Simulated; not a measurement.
# States layer by layer in H-CC-F chair under hBN

The density of states of H-CC-F chair under hBN, projected onto the atoms of each layer (LDA, 48 × 48 k-points in the plane). Symbols along the top name the layers, the dashed line is the valence edge. The brightest or darkest 1 % of values share one colour.

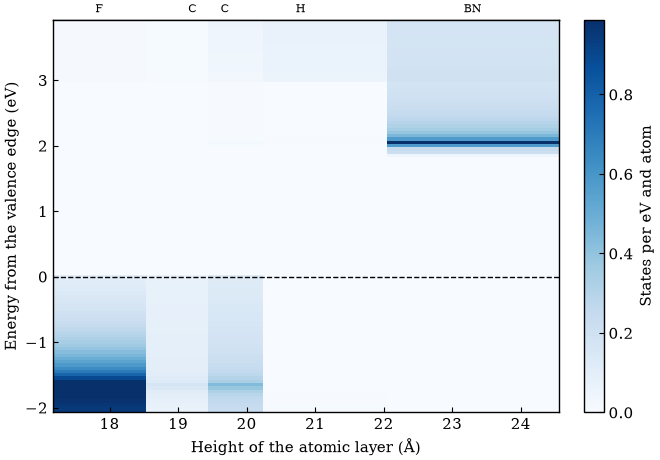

On this mesh of k-points the gap is 1.83 eV, and no layer has states in it. In the top 1 eV of the valence band the F layer at 17.9 Å has the most states per atom (0.20 per eV), in the lowest 1 eV of the conduction band the BN layer at 23.3 Å (0.31). Both sheets share one cell in the plane, so at least one of them is strained.

Unless a measurement is named, the values are calculated.

The run (SCF, bands and DOS, LDA, BHC2NF, 6 atoms, k-mesh 48×48×1, cutoff 420 eV) took 42 s on 4 threads of Arm Neoverse V2, shared host.
